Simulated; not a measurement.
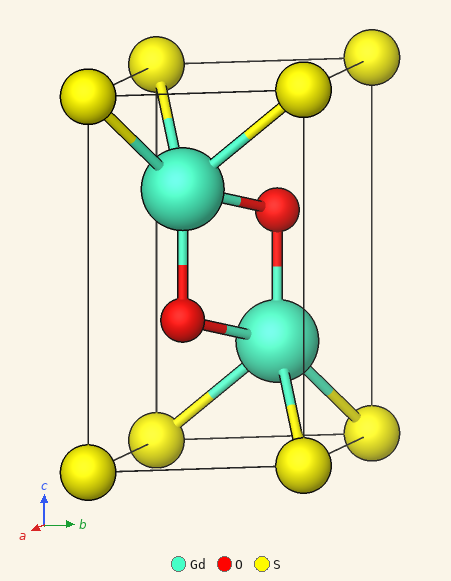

View slightly off an axis, drawn as a ball-and-stick model. The parallelepiped is the conventional unit cell.

Contacts drawn as bonds: Gd–O up to 2.88 Å, Gd–S up to 3.63 Å (cut-off distances).

Question: Count the atoms and give the formula.

Answer: Gd₂SO₂. The cell holds 2 Gd, 1 S, 2 O, counting shared atoms by their share.

Question: State the lattice type.

Answer: Primitive hexagonal lattice; the crystal system is trigonal.

Question: Identify the space group.

Answer: P-3m1 (No. 164), with Gd on 2d, O on 2d and S on 1a.

Question: Give the prototype.

Answer: La₂O₂S type.

Question: Does the bonding give isolated units, chains, sheets or a framework?

Answer: The bonds build a three-dimensional framework.

The structure was taken from a structure type known for this compound. What is shown is the relaxed result from DFT PBEsol, scalar-relativistic, plane waves, PAW.

Cost: the PBEsol cell relaxation behind this (5 atoms in its input) took 71 s of wall time on 4 threads of AMD EPYC 7R43 (Zen 3), with a peak memory of 0.61 GiB. The host was shared, so the time is rough. The program was a development build.
